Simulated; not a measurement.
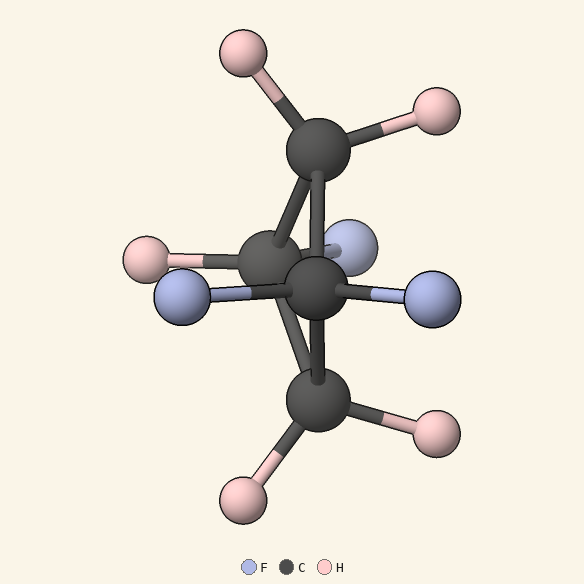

Starting geometry of the run.

Input file:

```yaml
crystal:
  periodic: [false, false, false]
  atoms:
    - {symbol: F, position_ang: [1.473509, -1.694936, -0.137970]}
    - {symbol: C, position_ang: [0.942715, -0.441484, -0.303343]}
    - {symbol: C, position_ang: [-0.475209, -0.400515, -0.891916]}
    - {symbol: C, position_ang: [-0.811021, 0.622825, 0.187243]}
    - {symbol: F, position_ang: [-0.741815, 1.898788, -0.276272]}
    - {symbol: F, position_ang: [-2.002592, 0.497725, 0.806429]}
    - {symbol: C, position_ang: [0.431038, 0.230153, 0.979504]}
    - {symbol: H, position_ang: [1.665314, 0.161022, -0.856312]}
    - {symbol: H, position_ang: [-0.990054, -1.341680, -0.694808]}
    - {symbol: H, position_ang: [-0.609934, -0.095123, -1.927688]}
    - {symbol: H, position_ang: [1.013388, 1.034560, 1.424518]}
    - {symbol: H, position_ang: [0.181563, -0.526337, 1.724616]}
basis:
  gaussian: {orbitals: "6-31G*"}
hamiltonian: {xc: {name: r2SCAN}, dispersion: d3bj}
md: {timestep: 1 fs, n_steps: 30, ensemble: nvt_langevin, temperature: 500, initial_velocities: maxwell_boltzmann, friction: 0.01, seed: 385}
```

It was started with:

```sh
dft run in.yaml --threads 4 --pin off --events-out ev --progress --plain --max-ram 11315MiB
```

What the program printed (its end):

```
mean field -12372.61740746 eV, -454.6853032630 hartree, gradient 1.9e-5 eV, S^2 0.000000; 1 other end points of the search recorded, 0 dependent functions left out
the calculation of the forces begins
reference -12372.61741299 eV, -454.6853034661 hartree; 28, 28 occupied and 87, 87 virtual orbitals, 1260 factors
md step    30: t =    30.00 fs  T =   376.5 K  F+E_penalty+E_count = -12372.68034885 eV  E_kin = 0.584058 eV  (49 SCF iters)
Total energy: -12372.68035438 eV, -454.6876165196 hartree
Atom 0 at     1.565344    -1.730747    -0.089302 Å, force    -0.210546     0.948175    -0.158867 eV/Å
Atom 1 at     0.933733    -0.488395    -0.215514 Å, force    -0.696079    -0.604563     1.683361 eV/Å
Atom 2 at    -0.466663    -0.520105    -0.869343 Å, force    -0.075976    -0.591644     2.174984 eV/Å
Atom 3 at    -0.881164     0.571941     0.186617 Å, force     1.312580     1.987499    -0.589545 eV/Å
Atom 4 at    -0.810145     1.975803    -0.361270 Å, force     0.200178    -3.087045     1.052225 eV/Å
Atom 5 at    -2.074097     0.501087     0.790649 Å, force    -0.120016    -0.184909    -0.269277 eV/Å
Atom 6 at     0.370430     0.174290     1.089961 Å, force    -1.219696    -0.112972    -0.457818 eV/Å
Atom 7 at     1.578108     0.275421    -0.625828 Å, force     0.595699    -0.151129    -0.789536 eV/Å
Atom 8 at    -1.000783    -1.493135    -0.540802 Å, force     0.783385     1.384232    -0.913070 eV/Å
Atom 9 at    -0.404871    -0.307189    -1.915792 Å, force    -0.826491     0.077585    -0.830771 eV/Å
Atom 10 at     0.950430     0.985459     1.538794 Å, force    -0.030150     0.050688    -0.083958 eV/Å
Atom 11 at     0.023203    -0.519895     1.900927 Å, force     0.287111     0.284083    -0.817728 eV/Å
Dipole moment:     0.117422    -0.136255     0.006062 e Å
```

Self-consistency was reached.

Time and hardware: the run behind this (12 atoms in its input) took 65 s of wall time on 4 threads of Intel Xeon Platinum 8259CL. The host was shared, and the program was a development build.
